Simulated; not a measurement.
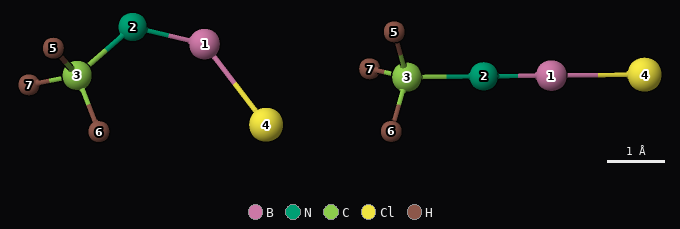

Two geometries of CH$_{3}$BClN, drawn at one scale. One is the start of a relaxation, the other its converged end. Style: ball-and-stick. Shown at a tilt.

All numbers below come from an electronic-structure code, RKS PBE0-D4/def2-TZVP. (force threshold 0.005 eV/Å; at most 200 steps)

Q: Which geometry has the lower energy?

A: The right one is the relaxed one. It is one of the separated products of a reaction. The atom that moves furthest after the best rigid fit is Cl4 (1.23 Å). By element the largest moves are Cl 1.23 Å, N 0.94 Å, H 0.87 Å, B 0.60 Å, C 0.20 Å. Some distances before and after: B1–Cl4 1.803 → 1.696 Å, B1–N2 1.316 → 1.234 Å, N2–C3 1.430 → 1.401 Å. Among the angles between lasting bonds that change: B1–N2–C3 126.1° → 180.0°, N2–B1–Cl4 136.7° → 180.0°, N2–C3–H6 114.4° → 111.2°. The energy falls by 161.3 kJ/mol in 9 geometry steps. Largest force component: 3.9 eV/Å at the start, 0.0046 eV/Å at the end.

Timing: the PBE0-D4/def2-TZVP relaxation behind this (7 atoms in its input) took 32 s of wall time on 4 threads of Intel Xeon at 2.5 GHz. The command was `dft run in.yaml --threads 4 --pin off --events-out ev --progress --plain --max-ram 9574MiB`. The host was shared, so the time is rough. The program was a development build.
